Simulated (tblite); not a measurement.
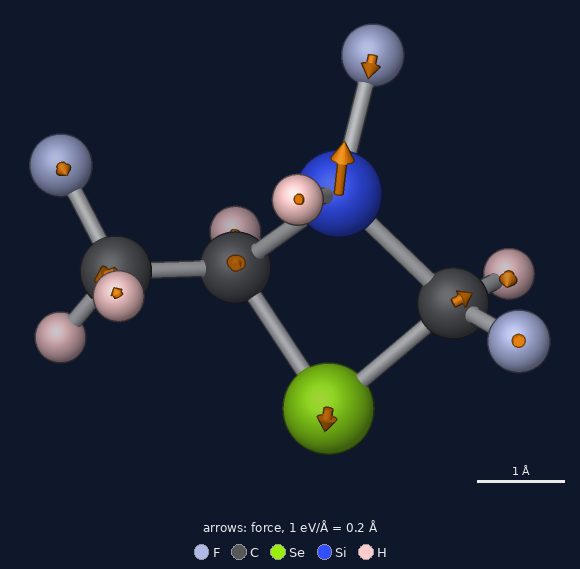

Starting geometry of C₃H₅F₃SeSi with the computed forces as orange arrows. The picture is a ball-and-stick view, seen from a free direction.

The calculation used GFN2-xTB geometry optimisation, gas phase in tblite 0.8.0. 

> Is this structure relaxed? If not, where do the atoms go?

It isn't relaxed: the largest force vector, on the Si atom, is 3.41 eV/Å. The final displacements have little in common with the starting forces (cosine between the two patterns 0.13). The atom that moves furthest after the best rigid fit is an F atom (0.94 Å). Largest moves by element: F 0.94 Å, H 0.87 Å, Se 0.80 Å, Si 0.31 Å, C 0.27 Å. Some distances before and after: F–Si 1.680 → 1.608 Å, C–Si 1.851 → 1.917 Å, C–Si 1.869 → 1.930 Å, C–Se 1.944 → 1.999 Å. Bond angles that change, for instance: C–Si–H 110.8° → 121.5°, Si–C–H 111.6° → 119.6°, C–Si–F 115.2° → 107.9°. Among other motions, torsion angles change about C–Si by about 40°, C–Si by about 35°, C–Se by about 35°. After 99 geometry steps the energy has fallen by 54.4 kJ/mol.

The GFN2-xTB geometry optimisation behind this (13 atoms in its input) took 1.1 s on one thread of Arm Neoverse N1, with a peak memory of 0.18 GiB. The host was shared with other jobs.
